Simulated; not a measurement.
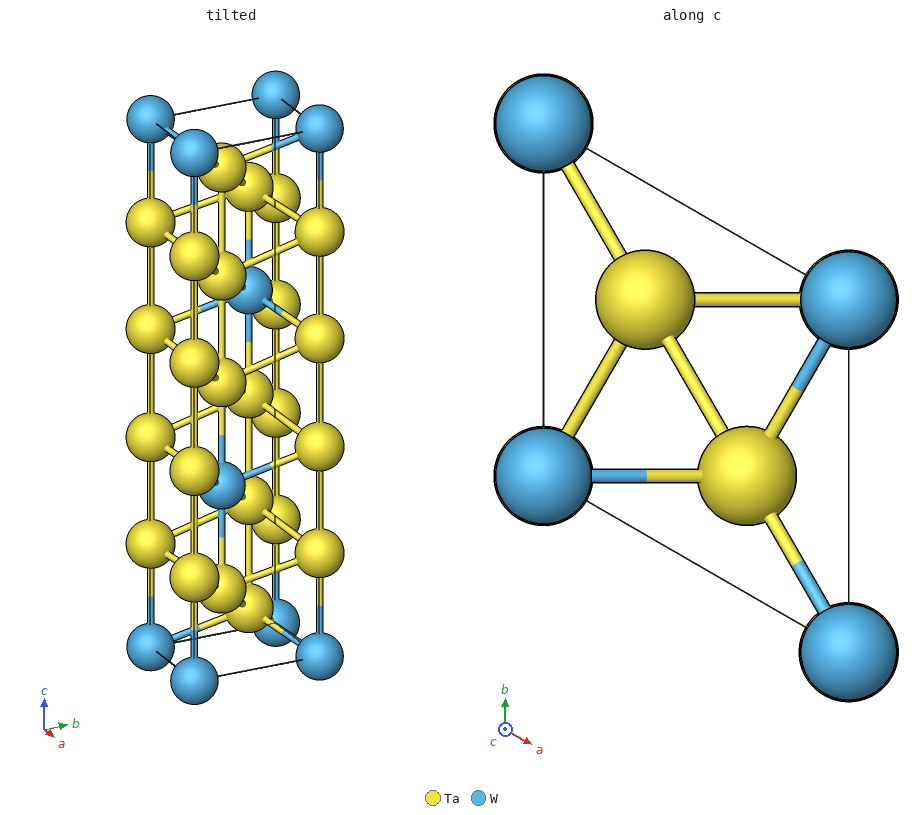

A ball-and-stick rendering, viewed slightly off an axis and along the c axis. The box is the conventional unit cell; atoms on or close to its faces, edges and corners are drawn wherever they repeat.

Ta$_{4}$W, space group R-3m (No. 166), a = 4.646 Å, b = 4.646 Å, c = 14.264 Å, α = 90.00°, β = 90.00°, γ = 120.00°. Origin of the cell: a structure type filled with these elements by a generator (whether the compound takes this form wasn't checked). Earlier steps of the study may have refined or changed the cell and positions. A calculation with the program used it as input.

This one geometry was computed with an electronic-structure code (DFT, plane waves, PAW) at three levels of theory: r2SCAN, PBE and LDA.

Question: Which level gives the highest pressure at this volume, and what does that say about its equilibrium volume?

Answer: Highest: PBE (0.0 GPa), which points to the largest equilibrium volume. Lowest, with the smallest volume: LDA (-12.2 GPa). Levels within 0.5 GPa of each other can't be told apart.

Question: How does the band gap change with the level of theory?

Answer: All levels give a metal.

Question: Collect the results in a table.

Answer:
| level | cutoff (eV) | k-mesh of the run's cell | gap (eV) | pressure (GPa) |
| --- | --- | --- | --- | --- |
| r2SCAN | 500 | 12×12×12 | metal | -3.1 |
| PBE | 420 | 12×12×12 | metal | 0.0 |
| LDA | 420 | 12×12×12 | metal | -12.2 |

Gaps are taken on the k-mesh, the band path or extra points of each run.

Wall time of the runs with 5 atoms in the input: PBE single point, 3 min; LDA single point, 3.8 min; r2SCAN single point, 4.6 min. They ran on one thread of Intel Xeon Platinum 8375C (Ice Lake). Launch command: `dft run input.yaml --threads 1 --pin off --max-ram 3072MiB --backend cpu --events-out ev --progress --plain --runs-dir out`. This isn't a like-for-like benchmark. The hosts were shared with other jobs. The program was a development build.
